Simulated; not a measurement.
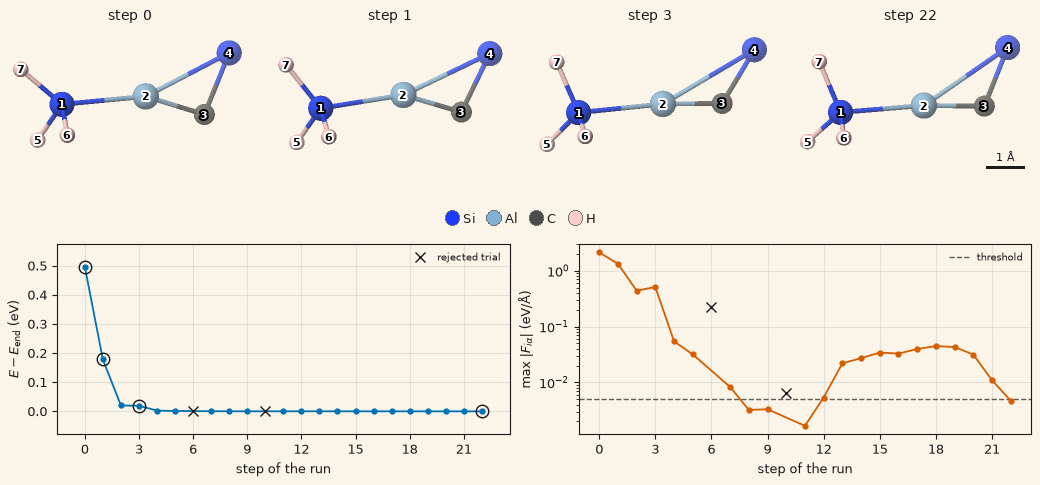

Frames of a relaxation of CH3AlSi2, marked on the history of the run. The picture is a ball-and-stick view, seen at a tilt.

All numbers below come from an electronic-structure code, RKS PBE0-D4/def2-TZVP.

Input
```yaml
crystal:
  periodic: [false, false, false]
  atoms:
    - {symbol: Si, position_ang: [-0.616580, 1.153110, -0.488100]}
    - {symbol: Al, position_ang: [0.556980, -0.845260, 0.357200]}
    - {symbol: C, position_ang: [0.854840, -2.636650, 0.824920]}
    - {symbol: Si, position_ang: [2.498530, -2.218930, 1.421870]}
    - {symbol: H, position_ang: [-1.430470, 0.560110, -1.600330]}
    - {symbol: H, position_ang: [-1.659190, 1.516770, 0.524840]}
    - {symbol: H, position_ang: [-0.204110, 2.470860, -1.040400]}
basis:
  gaussian: {orbitals: def2-TZVP}
hamiltonian: {xc: pbe0, dispersion: d4}
relax: {f_tol: 0.005, max_steps: 200}
```

Command:
```bash
dft run in.yaml --threads 2 --pin off --events-out ev --progress --plain --max-ram 4352MiB
```

### Describe the path.

The energy falls by 0.496 eV in 20 accepted moves (22 points after the start). The largest force component goes from 2.1 to 0.0047 eV/Å. The line search rejected the trial steps at points 6, 10 of the run, counted from 0. The forces were under the threshold at step 8 (counted from 0), but the run went on from there. The largest move after the best rigid fit is that of H7, 0.56 Å. Largest moves by element: H 0.56 Å, C 0.28 Å, Al 0.25 Å, Si 0.22 Å. Near-neighbour distances that change, for instance: Al2–Si4 2.606 → 2.829 Å, C3–Si4 1.798 → 1.690 Å, Al2–C3 1.875 → 1.781 Å, Si1–Al2 2.467 → 2.445 Å. Among the angles between lasting bonds that change: Al2–Si1–H7 135.5° → 109.4°, Al2–C3–Si4 90.3° → 109.1°, Si1–Al2–C3 159.2° → 175.1°. The run took 83 s on 2 threads of Arm Neoverse V1, on a shared host. From step 0 to 1: H7 moves most (0.20 Å), energy −0.318 eV. From step 1 to 3: H7 moves most (0.32 Å), energy −0.159 eV. From step 3 to 22: Si4 moves most (0.21 Å), energy −0.019 eV.

```csv
step,"E − E(0), eV","largest force component, eV/Å",note
0,0.0000,2.1403,
1,-0.3181,1.3389,
2,-0.4760,0.4425,
3,-0.4770,0.5120,
4,-0.4937,0.0546,
5,-0.4949,0.0318,
6,-0.4947,0.2234,rejected
7,-0.4958,0.0083,
8,-0.4960,0.0032,
9,-0.4960,0.0033,
10,-0.4960,0.0064,rejected
11,-0.4960,0.0017,
12,-0.4960,0.0054,
13,-0.4960,0.0220,
14,-0.4961,0.0272,
15,-0.4961,0.0343,
16,-0.4961,0.0330,
17,-0.4961,0.0397,
18,-0.4961,0.0448,
19,-0.4962,0.0431,
20,-0.4962,0.0316,
21,-0.4962,0.0110,
22,-0.4962,0.0047,
```
